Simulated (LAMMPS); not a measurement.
# From melt to solid: 96SiO₂–4P₂O₅ (mol %) glass

88 atoms are held at 5000 K as a melt and then, over the shaded 94 ps, cooled to 300 K at 50 K/ps at fixed volume, with the pair potential of Pedone and co-workers (2006) in LAMMPS; the cell has 2.21 g/cm³. Dots are single snapshots, and so few atoms make the temperature jump about.

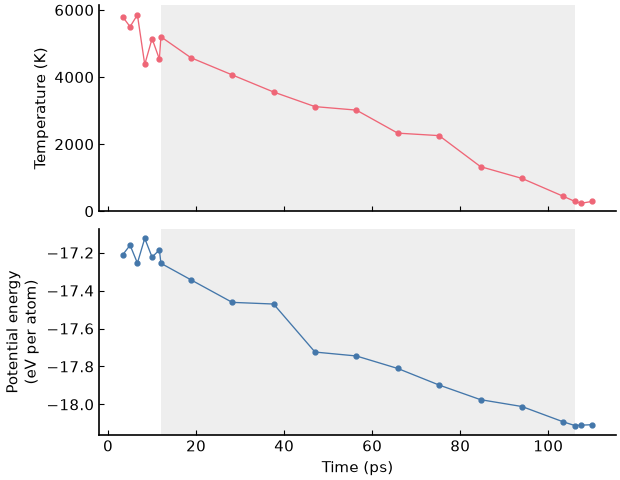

From the melt to the end the potential energy falls by 0.91 eV per atom. Atoms that swing about fixed places lose 3/2 k_B of it for each kelvin, 0.63 eV from the mean 5102 K of the melt to 266 K; the other 0.28 eV goes with the change of structure, and with the wider swings of a melt. 50 K/ps is 5 × 10¹³ K/s, far faster than bulk samples can be quenched.

Values given without a source come from calculations.

Cost of the run (LAMMPS, preparing the cell, Si27P2O59, 88 atoms): 17 s of wall time on 1 thread of AMD EPYC 9R14 (Zen 4), shared host.
